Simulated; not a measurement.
# Calculations on C₂H₈OSiTe

### Relaxation

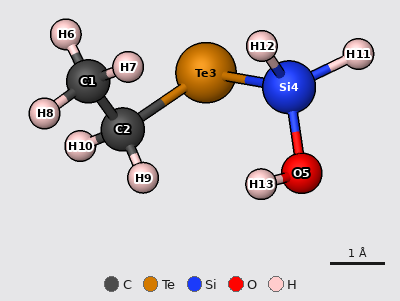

Starting structure of C2H8OSiTe. A ball-and-stick model, seen face on.

The run was meant to prepare an end point of a later path (torsion) calculation, from a guessed geometry; whether the relaxed structure still is that end point isn't judged here.

These are results of RKS PBE0-D4/def2-SVP, not measurements.

Input
```yaml
crystal:
  periodic: [false, false, false]
  atoms:
    - { symbol: C, position_ang: [0.0033, 0.3921, 1.7651] }
    - { symbol: C, position_ang: [1.1239, 0.3138, 0.7915] }
    - { symbol: Te, position_ang: [1.1035, -1.609, -0.1751] }
    - { symbol: Si, position_ang: [-0.6494, -0.9692, -1.6965] }
    - { symbol: O, position_ang: [-0.2934, 0.4213, -2.593] }
    - { symbol: H, position_ang: [0.008, -0.3485, 2.5185] }
    - { symbol: H, position_ang: [-0.9772, 0.3552, 1.2056] }
    - { symbol: H, position_ang: [0.0274, 1.4407, 2.2547] }
    - { symbol: H, position_ang: [1.0748, 1.1312, 0.0647] }
    - { symbol: H, position_ang: [2.0795, 0.4354, 1.3789] }
    - { symbol: H, position_ang: [-0.9794, -2.0846, -2.6099] }
    - { symbol: H, position_ang: [-1.9287, -0.7202, -0.9013] }
    - { symbol: H, position_ang: [-0.5719, 1.207, -1.9884] }
basis:
  gaussian: { orbitals: def2-SVP }
hamiltonian:
  xc: pbe0
  dispersion: d4
relax:
  f_tol: 0.015
  max_steps: 40
```

Run as
```bash
dft run input.yaml --threads 2 --pin off --max-ram 3072MiB --backend cpu --events-out ev --progress --plain --runs-dir out
```

**Where does the relaxation end?**

Over 5 accepted moves (6 points after the start) the energy falls by 0.433 eV. Largest force component: 3.2 eV/Å at the start, 0.014 eV/Å at the end. The line search rejected the trial step at point 4 of the run, counted from 0. The largest move after the best rigid fit is that of H13, 0.29 Å. Largest moves by element: H 0.29 Å, C 0.11 Å, Si 0.05 Å, Te 0.05 Å, O 0.04 Å. Near-neighbour distances that change, for instance: Te3–Si4 2.408 → 2.490 Å, O5–H13 1.030 → 0.961 Å, C1–H8 1.158 → 1.104 Å, C1–H6 1.056 → 1.100 Å. Bond angles that change, for instance: Si4–O5–H13 105.0° → 116.2°, Te3–C2–H9 111.6° → 105.5°, H11–Si4–H12 104.9° → 110.6°. The run took 22 s on 2 threads of Intel(R) Xeon(R) 6975P-C (Granite Rapids) (shared host), peak memory 0.35 GiB.

The structure at the end:

```xyz
13

C    -0.0122    0.4511    1.8550
C     1.1074    0.3005    0.8481
Te    1.1486   -1.6236   -0.1880
Si   -0.6890   -0.9537   -1.7293
O    -0.3174    0.4085   -2.6182
H     0.0435   -0.3179    2.6394
H    -1.0036    0.3680    1.3841
H     0.0430    1.4387    2.3446
H     1.0716    1.0606    0.0546
H     2.0982    0.3719    1.3194
H    -0.8803   -2.0947   -2.6651
H    -1.9453   -0.6873   -0.9586
H    -0.6439    1.2431   -2.2711
```

After the run, drawn alike:

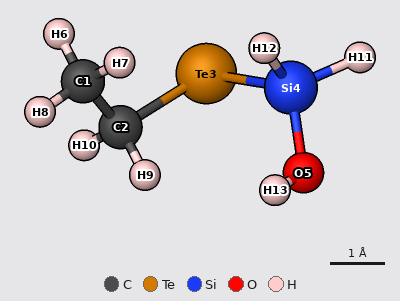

### Relaxation

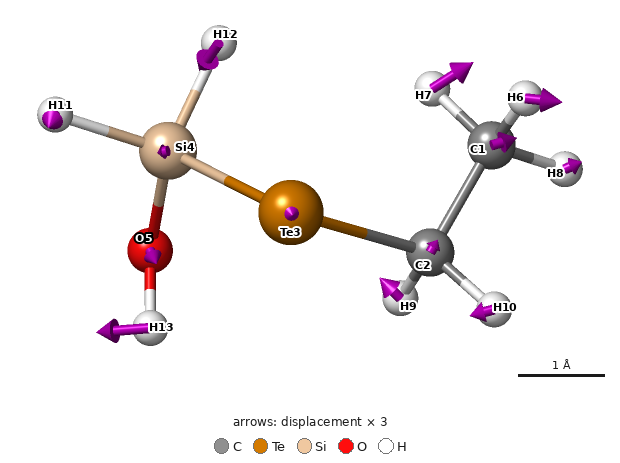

A relaxation of C₂H₈OSiTe. The starting structure is drawn; purple arrows show the displacements, 3 times their true length. The two geometries are superimposed by the best rigid fit.

The picture is a ball-and-stick view, seen face on.

The run was meant to prepare an end point of a later path (torsion) calculation, from a guessed geometry; whether the relaxed structure still is that end point isn't judged here.

Method: RKS PBE0-D4/def2-SVP. Settings: no spin polarisation; force threshold 0.015 eV/Å; at most 40 steps.

What did the optimiser do to the structure, and how much energy did it gain?

After 8 geometry steps the energy has fallen by 43.3 kJ/mol. Largest force component: 3.2 eV/Å at the start, 0.013 eV/Å at the end. The largest move after the best rigid fit is that of H13, 0.23 Å. By element the largest moves are H 0.23 Å, C 0.11 Å, O 0.08 Å, Te 0.05 Å, Si 0.05 Å. Some distances before and after: Te3–Si4 2.408 → 2.489 Å, O5–H13 1.030 → 0.963 Å, C1–H8 1.158 → 1.103 Å, C1–H6 1.056 → 1.100 Å. Bond angles that change, for instance: Si4–O5–H13 105.0° → 115.0°, Te3–C2–H9 111.6° → 105.4°, Te3–C2–H10 109.8° → 104.3°. Cost: 28 s on 2 threads of Intel(R) Xeon(R) 6975P-C (Granite Rapids) (shared host), peak memory 0.36 GiB.

### Path

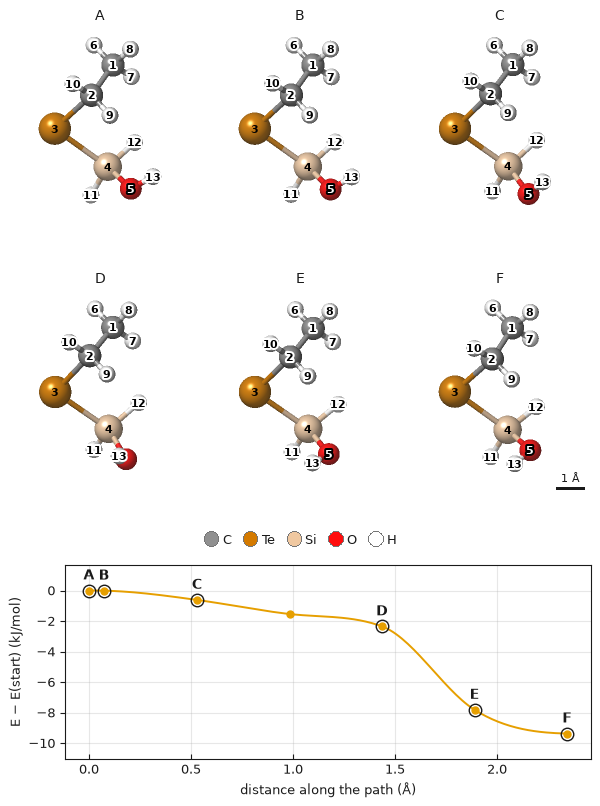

NEB run on C2H8OSiTe. Images are numbered from 0 (start) to 6 (end). Frames A to F are images 0, 1, 2, 4, 5, 6. The picture is a ball-and-stick view, seen from a free direction.

Theory: RKS PBE0-D4/def2-SVP. Run with 5 movable images; climbing image; force threshold 0.03 eV/Å; iteration limit 60; starting path through a guess of the saddle point.

### Read off the barrier and say what moves.

No barrier shows: the energy is highest at the start, and the end lies 9.4 kJ/mol below the start. The motion is a rotation about the Si4–O5 bond by about 145°. No bond forms or breaks between the ends. The band converged in 16 iterations. The largest component of the band force went from 11 to 0.02 eV/Å.
